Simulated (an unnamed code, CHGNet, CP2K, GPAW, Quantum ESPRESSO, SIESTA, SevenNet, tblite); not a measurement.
**GPAW on generalised stacking fault on (111) (glide set) of a GaP-AlP solid solution (72 atoms): settings against a plane-wave reference**

How do the settings of GPAW change the result for generalised stacking fault on (111) (glide set) of a GaP-AlP solid solution (72 atoms)? A plane-wave run serves as the yardstick.

Calculated with GPAW 26.7.0; the method is named at each step.

### 1. Set-up

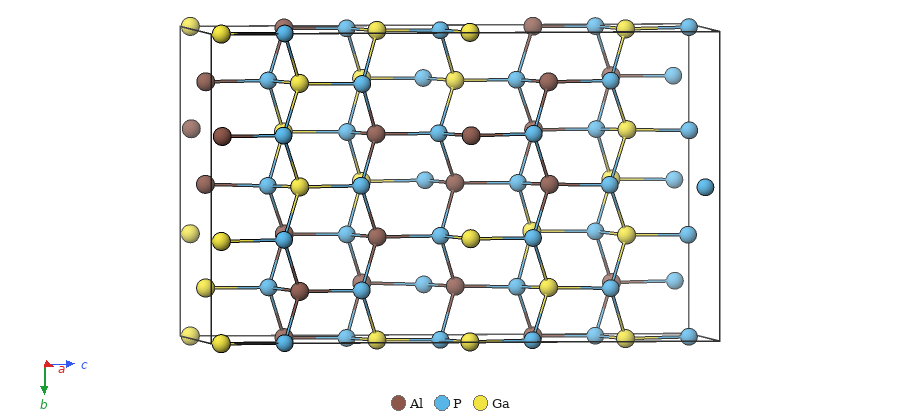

Start, viewed from the side, with the c axis across the page; aluminium brown, phosphorus blue, gallium yellow. Bonds to atoms that aren't drawn are left out. Some periodic images of atoms are drawn too.

The cell holds 72 atoms: 18 Al, 36 P and 18 Ga. Its edges and angles: a = 6.683 Å, b = 11.576 Å, c = 19.136 Å, α = 90.0°, β = 86.7°, γ = 90.0°. Zinc-blende GaP lattice (a = 5.4569 Å, the value set for the mixture), cell with z along [111], 1 x 3 x 2 periods; the third cell vector is tilted by 0.167 of 1/2[11-2] and lengthened by 0.2 Å, so the cell holds one fault (glide set); displaced by a Gaussian of 0.01 Å; 18 of 36 Ga sites given to Al at random (lattice constant by Vegard's rule between GaP and AlP). Then every atom was moved at random, 0.02 Å r.m.s. a Cartesian component. The structure's axis is c.

The yardstick, on the same geometry:

| Item | Value |
| --- | --- |
| method | Kohn-Sham DFT, PBE, PAW, plane waves (unnamed code); cutoff 420 eV, Γ point, fermi-dirac smearing of 0.05 eV; PAW set soft_2 |
| r.m.s. force component | 0.5074 eV/Å |
| longest force | 3.049 eV/Å |
| pressure | 2.982 GPa |
| gap (highest filled to lowest empty level) | 0.4477 eV |
| SCF cycles | 9 |
| time | 18 s on 4 threads of Arm Neoverse V1, shared host |
| CPU time | 68 s |

### 2. PBE, LCAO dzp, h 0.2 Å

Method: Kohn-Sham DFT, PBE, PAW, atomic orbitals (dzp).

The input, run.py:

```python
import numpy as np
from ase.io import read
from gpaw import GPAW, FermiDirac

atoms = read("structure.xyz")
atoms.calc = GPAW(
    mode="lcao",
    basis="dzp",
    h=0.2,
    xc="PBE",
    kpts={"size": (1, 1, 1), "gamma": True},
    occupations=FermiDirac(0.05),
    maxiter=200,
    symmetry={"point_group": False},
    txt="gpaw.txt",
)
energy = atoms.get_potential_energy(force_consistent=True)
forces = atoms.get_forces()
print(f"energy {energy:.6f} eV")
print("forces (eV/A)")
for i, (a, f) in enumerate(zip(atoms, forces)):
    print(f"{i:4d} {a.symbol:2s} {f[0]:10.5f} {f[1]:10.5f} {f[2]:10.5f}")
print(f"Fermi level {atoms.calc.get_fermi_level():.4f} eV")
for k in range(len(atoms.calc.get_ibz_k_points())):
    for s in range(atoms.calc.get_number_of_spins()):
        e = atoms.calc.get_eigenvalues(kpt=k, spin=s)
        n = np.searchsorted(e, atoms.calc.get_fermi_level())
        print(f"k {k} spin {s} levels about the Fermi level:", np.round(e[max(n - 6, 0):n], 4).tolist(), "|", np.round(e[n:n + 6], 4).tolist())
```

The input, structure.xyz:

```xyz
72
Lattice="6.68331 0.00000 0.00000 0.00000 11.57583 0.00000 1.11391 0.00000 19.10326" Properties=species:S:1:pos:R:3 pbc="T T T"
Al 3.35804 1.92946 0.38417
P 3.35373 1.89971 2.75507
Ga 5.57636 1.91985 3.54748
P 5.60989 1.95597 5.92316
Ga 0.02318 0.00116 0.38493
P 6.66192 0.00000 2.79882
Al 2.23249 11.56541 3.55072
P 2.26547 0.01968 5.91819
Ga 4.46668 0.00706 6.68022
P 4.47940 0.01771 9.08417
Al 3.30091 5.76662 0.38207
P 3.35521 5.83862 2.74266
Ga 5.53184 5.78896 3.56562
P 5.55359 5.76418 5.89183
Al 6.69214 3.83114 0.42428
P 6.67243 3.81817 2.74877
Ga 2.22107 3.87570 3.52799
P 2.20426 3.89828 5.94818
Al 4.43523 3.88276 6.65443
P 4.47912 3.87038 9.02553
Ga 1.12703 1.94208 6.68824
P 1.11199 1.94995 9.02763
Ga 3.35097 1.94659 9.83340
P 3.34501 1.94127 12.17260
Al 5.58703 1.93027 12.99270
P 5.52679 1.90654 15.36494
Ga 6.67959 0.00914 9.81965
P 6.69452 11.53566 12.18922
Al 2.19211 11.57490 12.99843
P 2.22646 0.00891 15.35959
Ga 4.45591 0.02500 16.11188
P 4.49221 11.54886 18.50877
Ga 3.34543 9.63908 0.38226
P 3.33823 9.63561 2.76883
Al 5.56305 9.69707 3.55760
P 5.56381 9.67855 5.90998
Ga 6.66793 7.75627 0.39295
P 6.69499 7.71541 2.76539
Al 2.22042 7.69075 3.56047
P 2.26342 7.72513 5.92660
Al 4.47719 7.72837 6.68748
P 4.44916 7.70707 9.09392
Ga 1.10567 5.79833 6.68194
P 1.11004 5.77194 9.10079
Al 3.32086 5.78699 9.84315
P 3.36230 5.79972 12.22609
Al 5.56506 5.76523 13.02861
P 5.53685 5.80076 15.32540
Al 6.68015 3.87570 9.86702
P 6.68480 3.81759 12.23793
Al 2.23205 3.86702 13.01639
P 2.20910 3.86031 15.39990
Ga 4.48669 3.79178 16.16308
P 4.49385 3.83403 18.51966
Al 1.09853 1.91869 16.15410
P 1.15354 1.93166 18.50495
[... 12 atom lines left out ...]
Ga 1.09046 5.78386 16.15085
P 7.76247 5.82125 18.55882
Al 1.11865 9.64961 16.16441
P 1.13361 9.60099 18.56780
```

The run is started by

```
$ OMP_NUM_THREADS=1 python run.py > output.txt
```

The log of the run:

```text
energy -328.498658 eV
forces (eV/A)
   0 Al   -0.09109   -0.76668    1.47004
   1 P    -0.08367    0.24255   -0.28708
   2 Ga   -0.36643   -0.03872    0.45182
   3 P    -0.46149    0.07530   -0.30164
   4 Ga   -0.05672   -0.25896    1.71570
   5 P     0.81605   -0.09131   -0.59656
   6 Al   -0.27401   -0.01836    0.07222
   7 P    -0.38284   -0.53489   -0.37235
   8 Ga   -0.02858    0.42134    0.68410
   9 P    -0.39861   -0.52375   -0.46399
  10 Al   -0.08785    0.78502    0.91266
  11 P    -0.28140   -0.54076   -0.37492
  12 Ga    0.43830   -0.10007   -0.41297
  13 P     0.12908    0.62459    0.31219
  14 Al   -0.08973    0.81266    0.90302
  15 P     0.18900    0.68286   -0.09274
  16 Ga    0.02534   -0.05048    0.36219
  17 P     0.70820   -0.41414   -0.85440
  18 Al   -0.14695   -0.43655    0.44624
  19 P     0.11666    0.32965   -0.04907
  20 Ga   -0.03587   -0.04148    0.16556
  21 P     0.19239    0.17046    0.33951
  22 Ga   -0.30105    0.08706   -0.14499
  23 P     0.10686   -0.11576    0.69217
[...]
64 Ga   -0.54567    0.99583    0.75186
  65 P    -0.06852    0.64076   -0.26640
  66 Ga   -0.44970    0.14526    0.16391
  67 P     0.19239   -1.20569   -0.95400
  68 Ga   -0.35344    0.13838    0.51043
  69 P    -0.02621   -1.25553   -1.41712
  70 Al   -0.21917   -0.30389    0.19886
  71 P     0.08477    2.32811   -2.97663
Fermi level 5.9230 eV
k 0 spin 0 levels about the Fermi level: [4.4178, 4.4572, 4.4606, 4.9139, 4.9819, 5.6999] | [6.147, 6.3523, 6.5384, 6.6004, 6.6529, 6.7334]
```

gpaw.txt:

```text
Input parameters:
  mode=LCAO(),
  basis={'default': 'dzp'},
  h=0.2,
  kpts=MonkhorstPack(size=(1, 1, 1), gamma=True),
  maxiter=200,
  occupations=Occupations(name='fermi-dirac', width=0.05, fixmagmom=False),
  symmetry=Symmetry(point_group=False),
  xc=XC(name='PBE')
Unit cell  # Å
| periodic |        x |         y |         z |   lengths |    angles |
|----------|----------|-----------|-----------|-----------|-----------|
|      yes | 6.683310 |  0.000000 |  0.000000 |  6.683310 | 90.000000 |
|      yes | 0.000000 | 11.575830 |  0.000000 | 11.575830 | 86.662865 |
|      yes | 1.113910 |  0.000000 | 19.103260 | 19.135708 | 90.000000 |
Number of symmetries: 1
Symmetry operations  # r_c * U_cc + t_c -> r_c
|   | kind |            matrix            |
|---|------|------------------------------|
| 0 |  E   |  1, 0, 0,  0, 1, 0,  0, 0, 1 |
BZ-sampling:
  Number of BZ points: 1
  Number of IBZ points: 1
  Monkhorst-Pack size: [1, 1, 1]
  Monkhorst-Pack shift: [0, 0, 0]
[... lines left out ...]
  Fermi-Dirac:
    width: 0.0500  # eV
FastPoissonSolver using
    Stencil: 8*3+1=25 point O(h^6) finite-difference Laplacian
xc functional:
  name: PBE with 2 nearest neighbor stencil
interpolation: tri-quintic # 5. degree polynomial
convergence criteria:
- Maximum [total energy] change in last 3 cyles: 0.0005 eV / valence electron
- Maximum integral of absolute [dens]ity change: 0.0001 electrons / valence electron
- Maximum integral of absolute [eigenst]ate change: 4e-08 eV^2 / valence electron
maximum number of iterations: 200
SCF iterations
|iter     |      energy | eigst |  dens |
|---------|-------------|-------|-------|
|iter:   1| -333.546729 |      c|       |
|iter:   2| -332.385802 |      c| -0.87 |
|iter:   3| -330.044176 |      c| -0.90 |
|iter:   4| -353.922703 |      c| -1.46 |
[...]
|iter:   8| -328.606782 |      c| -2.18 |
|iter:   9| -328.513807 |      c| -2.36 |
|iter:  10| -328.494703c|      c| -2.64 |
|iter:  11| -328.492666c|      c| -2.92 |
|iter:  12| -328.492352c|      c| -3.19 |
|iter:  13| -328.492273c|      c| -3.52 |
|iter:  14| -328.492368c|      c| -4.02c|
Converged in 14 steps
Energy contributions relative to reference atoms: (reference = -1405690.598002)
Energy contributions:
  Kinetic:         869.574323
  Coulomb:        -757.276524
  Zero:              1.113737
  External:          0.000000
  Xc:             -441.897614
  Entropy:          -0.012579
  Spinorbit:         0.000000
  ----------------------------
  Free energy:    -328.498658
  Extrapolated:   -328.492368
dipole moment: (2.842307, -140.065308, -31.561992)  # |e|*Ang
Fermi level: 5.923
Eigenvalues  # (at kpt = [0.000, 0.000, 0.000])
| band index |      eig [eV] | occ [0-2] |
|------------|---------------|-----------|
|          0 |        -7.556 |     2.000 |
|        ... |               |           |
|        136 |         4.155 |     2.000 |
|        137 |         4.181 |     2.000 |
[...]
|        151 |         6.928 |     0.000 |
|        ... |               |           |
|        176 |         8.487 |     0.000 |
Gap: 0.447 eV
Transition (v -> c):
  (s=0, k=0, n=143, [0.00, 0.00, 0.00]) -> (s=0, k=0, n=144, [0.00, 0.00, 0.00])
No difference between direct/indirect transitions
```

Banners, paths, timers and routine set-up lines are dropped from the logs unmarked, and long logs keep their key lines alone; longer cuts are marked.

Numbers from this run, and their distance from the reference:

```
r.m.s. force component                           : 0.602 eV/Å
r.m.s. difference of force components            : 131.5 meV/Å
longest difference of force vectors              : 740.2 meV/Å
force difference over r.m.s. force               : 25.91 %
slope of forces against the reference's          : 1.17
correlation of force components                  : 0.9863
gap (highest filled to lowest empty level) : 0.4471 eV
gap difference                                   : -0.0006 eV
```

This run lies far from the reference in forces at the same functional. Basis and potentials both differ; the latter hold 288 valence electrons against the reference's 468.

Length of the force difference by element (eV/Å):

| element | atoms | mean | most |
| --- | --- | --- | --- |
| Al | 18 | 0.032 | 0.090 |
| Ga | 18 | 0.15 | 0.58 |
| P | 36 | 0.25 | 0.74 |

Levels nearest the highest filled one (eV from it): -1.28, -1.24, -1.24, -0.79, -0.72, 0.00, 0.45, 0.65, 0.84, 0.90, 0.95, 1.03.

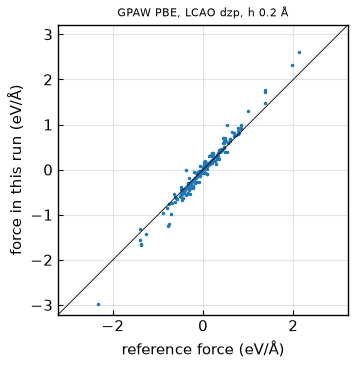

Force components against those of the reference; the line marks equality.

The surroundings of P68, which has 3 bonded neighbours where the commonest count for P is 4, nearest first, numbered as they follow in the input and with coordinates relative to it.

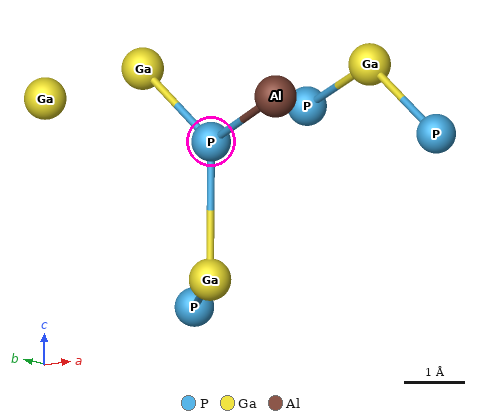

The atoms of the table, within 3.8 Å (arrows a, b, c point along x, y, z); some may hide others; the central atom is ringed.

| atom | x | y | z | distance (Å) | bonds | Fx | Fy | Fz (eV/Å) |
| --- | --- | --- | --- | --- | --- | --- | --- | --- |
| P68 | 0.00 | 0.00 | 0.00 | 0.00 | 3 | 0.19 | -1.21 | -0.95 |
| Ga33 | -0.04 | 1.90 | 1.01 | 2.15 | 3 | -0.14 | -0.19 | 1.78 |
| Al11 | -0.09 | -1.97 | 1.01 | 2.21 | 3 | -0.09 | 0.79 | 0.91 |
| Ga67 | -0.03 | -0.01 | -2.33 | 2.33 | 4 | -0.45 | 0.15 | 0.16 |
| Ga37 | 3.28 | 0.02 | 1.02 | 3.44 | 3 | -0.05 | -1.66 | 2.62 |
| Ga37 | -3.40 | 0.02 | 1.02 | 3.55 | 3 | -0.05 | -1.66 | 2.62 |
| P70 | 3.26 | -1.91 | 0.08 | 3.78 | 3 | -0.03 | -1.26 | -1.42 |
| P72 | 3.31 | 1.87 | 0.09 | 3.80 | 3 | 0.08 | 2.33 | -2.98 |
| P62 | 1.04 | 1.93 | -3.12 | 3.81 | 4 | 0.84 | -0.13 | -0.05 |

Atoms are counted from 1 here, from 0 in the log.

Forces lie 26 % from the reference's.

### 3. PBE, LCAO sz(dzp), h 0.2 Å

Method: Kohn-Sham DFT, PBE, PAW, atomic orbitals (sz(dzp)).

Edit run.py of step 2 so:

```diff
@@ -7,3 +7,3 @@
     mode="lcao",
-    basis="dzp",
+    basis="sz(dzp)",
     h=0.2,
```

structure.xyz is that of step 2.

The log of the run:

```text
energy -297.192328 eV
forces (eV/A)
   0 Al   -0.10681   -0.83101    1.63048
   1 P     0.06322    0.53357   -0.11328
   2 Ga   -0.43724   -0.02566    0.54055
   3 P    -0.31687   -0.16645   -0.44005
   4 Ga   -0.08329   -0.26949    1.81489
   5 P     0.81822    0.22116   -0.86204
   6 Al   -0.36352   -0.00642    0.12648
   7 P    -0.29524   -0.39966   -0.19632
   8 Ga    0.00583    0.47339    0.79874
   9 P    -0.29626   -0.35463   -0.65427
  10 Al   -0.10743    0.89119    0.99637
  11 P    -0.14222   -0.86553   -0.23552
[...]
67 P     0.24288   -0.95527   -1.31473
  68 Ga   -0.36749    0.12658    0.76024
  69 P     0.00726   -1.09087   -1.91746
  70 Al   -0.21005   -0.30907    0.45590
  71 P     0.11932    2.49216   -3.07318
Fermi level 6.2839 eV
k 0 spin 0 levels about the Fermi level: [4.4131, 4.4599, 4.462, 5.2403, 5.3175, 5.8252] | [6.7437, 6.94, 7.0114, 7.2529, 7.3824, 7.4321]
```

gpaw.txt:

```text
Input parameters:
  mode=LCAO(),
  basis={'default': 'sz(dzp)'},
  h=0.2,
  kpts=MonkhorstPack(size=(1, 1, 1), gamma=True),
  maxiter=200,
  occupations=Occupations(name='fermi-dirac', width=0.05, fixmagmom=False),
  symmetry=Symmetry(point_group=False),
  xc=XC(name='PBE')
[... lines left out ...]
  Fermi-Dirac:
[... lines left out ...]
convergence criteria:
- Maximum [total energy] change in last 3 cyles: 0.0005 eV / valence electron
[... lines left out ...]
Converged in 12 steps
[... lines left out ...]
  Free energy:    -297.192328
[... lines left out ...]
Fermi level: 6.284
[... lines left out ...]
|          0 |        -7.787 |     2.000 |
|        ... |               |           |
|        136 |         4.104 |     2.000 |
|        137 |         4.131 |     2.000 |
[...]
|        151 |         7.538 |     0.000 |
|        ... |               |           |
|        176 |         9.516 |     0.000 |
Gap: 0.918 eV
Transition (v -> c):
  (s=0, k=0, n=143, [0.00, 0.00, 0.00]) -> (s=0, k=0, n=144, [0.00, 0.00, 0.00])
No difference between direct/indirect transitions
```

Compared with the plane-wave run:

```
r.m.s. force component                           : 0.6699 eV/Å
r.m.s. difference of force components            : 178.6 meV/Å
longest difference of force vectors              : 911.4 meV/Å
force difference over r.m.s. force               : 35.19 %
slope of forces against the reference's          : 1.31
correlation of force components                  : 0.9919
gap (highest filled to lowest empty level) : 0.9185 eV
gap difference                                   : 0.4708 eV
```

This is a coarse setting, run to see what it loses.

Against the first run (26 %), the force difference from the reference is 35 %, with 288 basis functions against 936: the smaller basis costs accuracy.

### 4. PBE, LCAO dzp, h 0.2 Å, other mixer settings

Method: Kohn-Sham DFT, PBE, PAW, atomic orbitals (dzp).

Edit run.py of step 3 so:

```diff
@@ -2,3 +2,3 @@
 from ase.io import read
-from gpaw import GPAW, FermiDirac
+from gpaw import GPAW, FermiDirac, Mixer
 
@@ -7,3 +7,3 @@
     mode="lcao",
-    basis="sz(dzp)",
+    basis="dzp",
     h=0.2,
@@ -12,2 +12,3 @@
     occupations=FermiDirac(0.05),
+    mixer=Mixer(0.03, 7, 100),
     maxiter=200,
```

structure.xyz is that of step 3.

The log of the run:

```text
energy -328.498654 eV
forces (eV/A)
   0 Al   -0.09136   -0.76633    1.47206
   1 P    -0.08300    0.24480   -0.27887
   2 Ga   -0.36686   -0.03844    0.45211
   3 P    -0.46166    0.07550   -0.29794
   4 Ga   -0.05682   -0.25899    1.71702
   5 P     0.81682   -0.09086   -0.58959
   6 Al   -0.27387   -0.01871    0.07280
   7 P    -0.38177   -0.53396   -0.36759
   8 Ga   -0.02904    0.42140    0.68286
   9 P    -0.39896   -0.52304   -0.46692
  10 Al   -0.08869    0.78515    0.91391
  11 P    -0.28075   -0.54174   -0.36728
[...]
67 P     0.19199   -1.20524   -0.95401
  68 Ga   -0.35309    0.13843    0.51105
  69 P    -0.02512   -1.25393   -1.41578
  70 Al   -0.21921   -0.30422    0.20001
  71 P     0.08525    2.32677   -2.97573
Fermi level 5.9226 eV
k 0 spin 0 levels about the Fermi level: [4.4174, 4.4568, 4.4604, 4.9131, 4.9811, 5.6992] | [6.1469, 6.3522, 6.5385, 6.6009, 6.6526, 6.7334]
```

gpaw.txt:

```text
Input parameters:
  mode=LCAO(),
  basis={'default': 'dzp'},
  h=0.2,
  kpts=MonkhorstPack(size=(1, 1, 1), gamma=True),
  maxiter=200,
  mixer=Pulay(name='pulay', nmaxold=7, beta=0.03, weight=100, sigma=0.015, g_ss=None),
  occupations=Occupations(name='fermi-dirac', width=0.05, fixmagmom=False),
[... lines left out ...]
  Fermi-Dirac:
[... lines left out ...]
convergence criteria:
- Maximum [total energy] change in last 3 cyles: 0.0005 eV / valence electron
[... lines left out ...]
Converged in 20 steps
[... lines left out ...]
  Free energy:    -328.498654
[... lines left out ...]
Fermi level: 5.923
[... lines left out ...]
|          0 |        -7.555 |     2.000 |
|        ... |               |           |
|        136 |         4.154 |     2.000 |
|        137 |         4.180 |     2.000 |
[...]
|        151 |         6.928 |     0.000 |
|        ... |               |           |
|        176 |         8.487 |     0.000 |
Gap: 0.448 eV
Transition (v -> c):
  (s=0, k=0, n=143, [0.00, 0.00, 0.00]) -> (s=0, k=0, n=144, [0.00, 0.00, 0.00])
No difference between direct/indirect transitions
```

Compared with the plane-wave run:

```yaml
r_m_s_force_component: 0.6019 eV/Å
r_m_s_difference_of_force_components: 131.3 meV/Å
longest_difference_of_force_vectors: 738.8 meV/Å
force_difference_over_r_m_s_force: 25.88 %
slope_of_forces_against_the_reference_s: 1.17
correlation_of_force_components: 0.9864
spacing_of_highest_filled_and_lowest_empty_level: 0.4477 eV
gap_difference: 0 eV
energy_less_the_same_level_run_s: 0.0001 meV/atom
r_m_s_force_difference_from_the_same_level_run: 1.952 meV/Å
```

This run lies far from the reference in forces at the same functional. Basis and potentials both differ; the latter hold 288 valence electrons against the reference's 468.

Against the first run (26 %), the force difference from the reference is 26 % (20 SCF steps against 14): another solver or mixer reaches the same state.

[end of part 1 of 2]

[Also dropped from logs without a mark: logging warnings of Python, and SIESTA's first energy breakdown and zero terms.]

[Logs are printed without paths, hosts, clocks, repeated set-up lines and the standing remarks that a program may print on its own settings, such as how far it seeks lower states.]

[Hosts, paths, dates, database ids (printed as entryN), source tags and the programs' standing remarks are cut or masked in the printed files.]

[This study's Quantum ESPRESSO runs used version 7.5.]
